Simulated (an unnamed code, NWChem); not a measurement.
**A small benchmark: dipole moment**

10 molecules of light elements (H to F); the dipole moment in D, computed less measured. Shapes, held fixed at every level: PBE0-D4/def2-TZVP. No vibrational averaging. Dipoles are compared by magnitude; molecules under 1 D, whose direction can flip, are left out. Programs: unnamed code, NWChem 7.3.0. A level may come from different programs for different species; with the same settings they agree closely. Measured values: NIST CCCBDB.

Levels: A = r2SCAN-D4/def2-TZVPP; B = PBE0/def2-SVP; C = wB97M-V/def2-TZVPP.

```
                 molecule  measured      A      B      C
   HF (hydrogen fluoride)      1.82  +0.02  +0.04  +0.02
              H2O (water)      1.85  +0.08  +0.15  +0.09
      H2CO (formaldehyde)      2.33  -0.10  -0.14   0.00
      C2H3F (SMILES C=CF)      1.43  -0.17  -0.12  -0.09
C2HF3 (trifluoroethylene)      1.40  -0.26  -0.19  -0.18
          CH4O (methanol)      1.70  -0.10  -0.03  -0.06
          C2H4O (oxirane)      1.89  -0.11  +0.04  -0.01
       C2H5F (SMILES CCF)      1.96  -0.13  -0.12  -0.09
    C2H7N (dimethylamine)      1.03  -0.13  -0.07  -0.07
          C4H5N (pyrrole)      1.84  +0.10  +0.19  +0.11
```

(1) Sum up the errors.

## Answers

(1) 
| level | kind | mean error | mean absolute error | worst case |
| --- | --- | --- | --- | --- |
| r2SCAN-D4/def2-TZVPP | meta-GGA | -0.080 | 0.120 | C2HF3 |
| PBE0/def2-SVP | global hybrid | -0.025 | 0.109 | C2HF3 |
| wB97M-V/def2-TZVPP | range-separated hybrid | -0.028 | 0.072 | C2HF3 |

On this set wB97M-V/def2-TZVPP has the smallest mean absolute error and r2SCAN-D4/def2-TZVPP the largest. r2SCAN-D4/def2-TZVPP is too low in 7 of 10. The levels differ in basis as well as in method. The tabulated values of C2HF3, C4H5N are in doubt (older tables, estimates, or at odds with other calculations) and kept here. Over the 8 molecules whose values aren't doubted the mean absolute errors are A 0.105; B 0.089; C 0.054. The largest two are near a tie. The set is small.

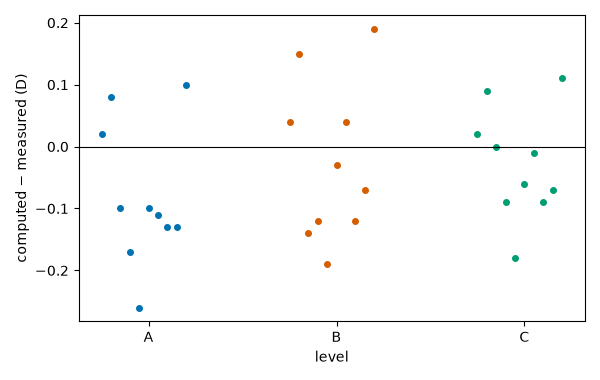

Errors of each level, one point a molecule.

Cost, on various AMD EPYC, Arm Neoverse and Intel Xeon processors (where recorded): r2SCAN-D4/def2-TZVPP single point in the unnamed code (10 runs), 0.45 to 3.3 s each on 2 threads; wB97M-V/def2-TZVPP single point in the unnamed code (10 runs), 0.55 to 6.5 s each on 2 threads; PBE0-D4/def2-TZVP vibrational analysis in the unnamed code (10 runs), 0.8 s to 1.7 min each on 2 threads. The times give a sense of scale, and aren't a controlled comparison. Some hosts were shared with other jobs. The unnamed code was a development build.
